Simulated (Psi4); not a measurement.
# GeBrF: single-point calculation

- system: GeBrF, SMILES [F][Ge][Br]
- method: wB97M-V/def2-TZVPP, RKS (Psi4 1.11)

The geometry was optimised with PBE0/def2-TZVP.

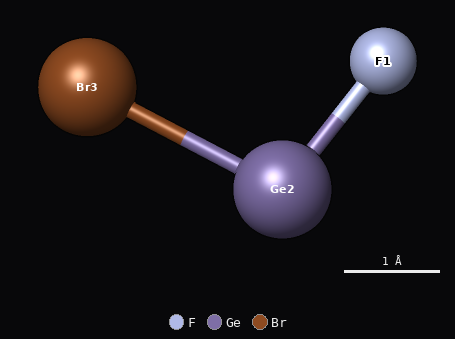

The structure as given in the input (ball-and-stick view, seen at a tilt; atoms are numbered from 1 in the order of the input). Sticks mark near contacts.

**Key numbers**

| quantity | value |
| --- | --- |
| outcome | converged |
| total energy | −4750.855783 hartree |
| basis functions | 127 |
| HOMO | −10.32 eV |
| LUMO | −1.01 eV |
| dipole moment | 2.33 D |
| hardware | 2 threads of Intel Xeon (Granite Rapids), 64 GiB of memory available, shared host |
| wall time | 7.8 s (CPU time 23 s) |
| peak memory | 1.6 GiB |

**Input file (calc.in)**
```
memory 3300 mb

molecule m {
  0 1
  F
  Ge 1 1.748465
  Br 2 2.340855 1 98.75307
  symmetry c1
}

set globals {
  basis                def2-TZVPP
  scf_type             df
  dft_radial_points    99
  dft_spherical_points 590
  dft_vv10_postscf     true
}

e, wfn = energy("wb97m-v", return_wfn=True)
```

Command:
```bash
psi4 -n 2 calc.in calc.out
```

**What the program printed**
```
Psi4 1.11 release

   => Loading Basis Set <=

    Name: DEF2-TZVPP
    Role: ORBITAL
    Keyword: BASIS

         ---------------------------------------------------------
                                   SCF
                              RKS Reference
                        2 Threads,   3147 MiB Core
         ---------------------------------------------------------

  ==> Geometry <==

    Molecular point group: c1
    Full point group: Cs

    Geometry (in Angstrom), charge = 0, multiplicity = 1:

       Center              X                  Y                   Z               Mass
    ------------   -----------------  -----------------  -----------------  -----------------
         F           -1.062540958335     1.718753657257     0.000000000000    18.998403162730
         GE          -1.062540958335    -0.029711342743     0.000000000000    73.921177761000
         BR           1.251050941584    -0.385934098408     0.000000000000    78.918337600000

  Running in c1 symmetry.

  Rotational constants: A =      0.40725  B =      0.06612  C =      0.05688 [cm^-1]
  Rotational constants: A =  12208.91816  B =   1982.09706  C =   1705.25226 [MHz]
  Nuclear repulsion =  393.648052470074958

  Charge       = 0
  Multiplicity = 1
  Electrons    = 76
  Nalpha       = 38
  Nbeta        = 38

  ==> Algorithm <==

  SCF Algorithm Type is DF.
  DIIS enabled.
  MOM disabled.
  Fractional occupation disabled.
  Guess Type is SAD.
  Energy threshold   = 1.00e-06
  Density threshold  = 1.00e-06
  Integral threshold = 1.00e-12

  ==> Primary Basis <==

  Basis Set: DEF2-TZVPP
    Blend: DEF2-TZVPP
    Number of shells: 43
    Number of basis functions: 127
    Number of Cartesian functions: 146
    Spherical Harmonics?: true
    Max angular momentum: 3

  ==> DFT Potential <==

   => LibXC <=

    Version 7.1.2

   => Composite Functional: WB97M-V <=

    wB97M-V Hyb-GGA Exchange-Correlation Functional

    Deriv               =              1
    GGA                 =           TRUE
    Meta                =           TRUE

    Exchange Hybrid     =           TRUE
    MP2 Hybrid          =          FALSE

   => Exchange-Correlation Functionals <=

    1.0000   wB97M-V exchange-correlation functional

   => Exact (HF) Exchange <=

    0.8500            HF,LR [omega = 0.3000]
    0.1500               HF

   => LibXC Density Thresholds  <==

    XC_HYB_MGGA_XC_WB97M_V:  1.00E-13

   => VV10 Non-Local Parameters <=

    VV10 B              =     6.0000E+00
    VV10 C              =     1.0000E-02

   => Molecular Quadrature <=

    Radial Scheme          =       TREUTLER
    Pruning Scheme         =           NONE
    Nuclear Scheme         =       TREUTLER

    Blocking Scheme        =         OCTREE
    BS radius alpha        =              1
    Pruning alpha          =              1
    Radial Points          =             99
    Spherical Points       =            590
    Total Points           =         162919
    Total Blocks           =           1281
    Max Points             =            255
    Max Functions          =            120
    Weights Tolerance      =       1.00E-15

   => Loading Basis Set <=

    Name: (DEF2-TZVPP AUX)
    Role: JKFIT
    Keyword: DF_BASIS_SCF

  ==> Integral Setup <==

  DFHelper Memory: AOs need 0.215 GiB; user supplied 1.237 GiB.
  SCF_SUBTYPE=INCORE selected. In-core MEM_DF algorithm will be used.
  Using in-core AOs.

  ==> MemDFJK: Density-Fitted J/K Matrices <==

    J tasked:                   Yes
    K tasked:                   Yes
    wK tasked:                  Yes
    Omega:                3.000E-01
    Memory [MiB]:              1266
    Algorithm:                 Core
    Schwarz Cutoff:           1E-12
    Mask sparsity (%):       5.1708
    Fitting Condition:        1E-10

   => Auxiliary Basis Set <=

  Basis Set: (DEF2-TZVPP AUX)
    Blend: DEF2-UNIVERSAL-JKFIT
    Number of shells: 145
    Number of basis functions: 609
    Number of Cartesian functions: 835
    Spherical Harmonics?: true
    Max angular momentum: 5

  Cached 100.0% of DFT collocation blocks in 1.068 [GiB].

  Minimum eigenvalue in the overlap matrix is 7.0604514477E-03.
  Reciprocal condition number of the overlap matrix is 1.7211222546E-03.
    Using symmetric orthogonalization.

  ==> Pre-Iterations <==

  SCF Guess: Superposition of Atomic Densities via on-the-fly atomic UHF (no occupation information).

   -------------------------
    Irrep   Nso     Nmo
   -------------------------
     A        127     127
   -------------------------
    Total     127     127
   -------------------------

  VV10: post-SCF option active

  ==> Iterations <==

                           Total Energy        Delta E     RMS |[F,P]|

   @DF-RKS iter SAD: -4745.75341759214552   -4.74575e+03   0.00000e+00
   @DF-RKS iter   1: -4749.72956360023818   -3.97615e+00   2.49116e-02 ADIIS/DIIS
   @DF-RKS iter   2: -4749.29194831245331    4.37615e-01   3.16239e-02 ADIIS/DIIS
   @DF-RKS iter   3: -4751.16433128277640   -1.87238e+00   2.07942e-03 ADIIS/DIIS
   @DF-RKS iter   4: -4751.17182941454394   -7.49813e-03   8.25188e-04 ADIIS/DIIS
   @DF-RKS iter   5: -4751.17372839526251   -1.89898e-03   1.80678e-04 ADIIS/DIIS
   @DF-RKS iter   6: -4751.17389272363562   -1.64328e-04   4.30617e-05 DIIS
   @DF-RKS iter   7: -4751.17390720926142   -1.44856e-05   1.29226e-05 DIIS
   @DF-RKS iter   8: -4751.17390937748678   -2.16823e-06   2.93561e-06 DIIS
   @DF-RKS iter   9: -4751.17390963025446   -2.52768e-07   1.05320e-06 DIIS
   @DF-RKS iter  10: -4751.17390966441235   -3.41579e-08   3.57417e-07 DIIS
  Energy and wave function converged.

  ==> Computing Non-Self-Consistent VV10 Energy Correction <==

  ==> Post-Iterations <==

   Electrons on quadrature grid:
      Ntotal   =   76.0000003528 ; deviation = 3.528e-07

    Orbital Energies [Eh]
    ---------------------

    Doubly Occupied:

       1A   -483.501389     2A   -399.405727     3A    -62.807214
       4A    -56.493003     5A    -56.492052     6A    -56.491495
       7A    -50.130035     8A    -44.535440     9A    -44.533762
      10A    -44.532758    11A    -24.887678    12A     -8.890464
      13A     -6.672128    14A     -6.668595    15A     -6.666707
      16A     -6.464008    17A     -4.602406    18A     -4.597134
      19A     -4.593764    20A     -2.754068    21A     -2.753225
      22A     -2.751767    23A     -2.748932    24A     -2.748790
      25A     -1.404228    26A     -1.393816    27A     -1.393360
      28A     -1.391116    29A     -1.386807    30A     -1.285042
      31A     -0.894119    32A     -0.655037    33A     -0.541096
      34A     -0.537227    35A     -0.512088    36A     -0.408626
      37A     -0.403471    38A     -0.379118

    Virtual:

      39A     -0.037115    40A      0.052425    41A      0.072528
      42A      0.228961    43A      0.243147    44A      0.248541
      45A      0.274361    46A      0.278772    47A      0.298951
      48A      0.317213    49A      0.322039    50A      0.340857
      51A      0.380790    52A      0.401172    53A      0.420174
      54A      0.425440    55A      0.475720    56A      0.531602
      57A      0.551564    58A      0.594200    59A      0.688276
      60A      0.743025    61A      0.773265    62A      0.915138
      63A      0.925603    64A      0.928120    65A      0.934967
      66A      1.016182    67A      1.047634    68A      1.068381
      69A      1.069099    70A      1.141032    71A      1.167525
      72A      1.186486    73A      1.191588    74A      1.222512
      75A      1.360980    76A      1.437326    77A      1.441651
      78A      1.482675    79A      1.523346    80A      1.618976
      81A      1.623563    82A      1.625359    83A      1.654851
      84A      1.662751    85A      1.693856    86A      1.700150
      87A      1.745504    88A      1.879189    89A      1.899042
      90A      2.039861    91A      2.132619    92A      2.165673
      93A      2.425392    94A      2.456234    95A      2.493791
      96A      2.690451    97A      2.716156    98A      2.720876
      99A      2.791699   100A      2.841515   101A      3.392420
     102A      3.444405   103A      3.563822   104A      3.802803
     105A      3.991009   106A      4.061455   107A      4.102678
     108A      4.109925   109A      4.175381   110A      4.192397
     111A      4.207772   112A      4.747920   113A      5.468058
     114A      7.003184   115A      7.004792   116A      7.004803
     117A      7.006849   118A      7.034221   119A      7.044562
     120A      7.078504   121A      7.568733   122A      8.419710
     123A      8.428274   124A      8.631777   125A      8.650818
     126A      8.980410   127A     57.364141

    Final Occupation by Irrep:
              A
    DOCC [    38 ]
    NA   [    38 ]
    NB   [    38 ]

  @DF-RKS Final Energy: -4750.85578300719772

   => Energetics <=

    Nuclear Repulsion Energy =            393.6480524700749584
    One-Electron Energy =               -7402.0327567303647811
    Two-Electron Energy =                2401.0280037978664041
    DFT Exchange-Correlation Energy =    -143.8170869143164907
    Empirical Dispersion Energy =           0.0000000000000000
    VV10 Nonlocal Energy =                  0.3180043695425711
    Total Energy =                      -4750.8557830071977151

Computation Completed

Properties will be evaluated at   0.000000,   0.000000,   0.000000 [a0]

Properties computed using the SCF density matrix

 Multipole Moments:

 ------------------------------------------------------------------------------------
     Multipole            Electronic (a.u.)      Nuclear  (a.u.)        Total (a.u.)
 ------------------------------------------------------------------------------------

 L = 1.  Multiply by 2.5417464519 to convert [e a0] to [Debye]
 Dipole X            :         -1.1297776            0.4206600           -0.7091177
 Dipole Y            :         -2.4916411            1.9092404           -0.5824007
 Dipole Z            :         -0.0000000            0.0000000           -0.0000000
 Magnitude           :                                                    0.9176266

 ------------------------------------------------------------------------------------

	total time  =          7 seconds =       0.12 minutes

    Psi4 run time: 0:00:06.77
```

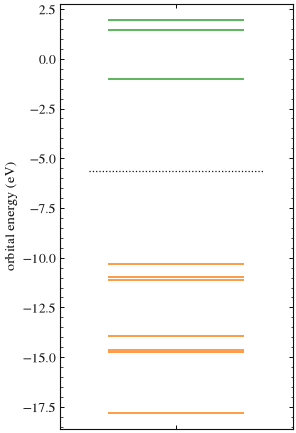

Orbital energies near the frontier; the dotted line parts filled from empty levels, and levels within 0.02 eV of each other stand side by side. Highest filled −10.32 eV, lowest empty −1.01 eV, 9.31 eV apart.
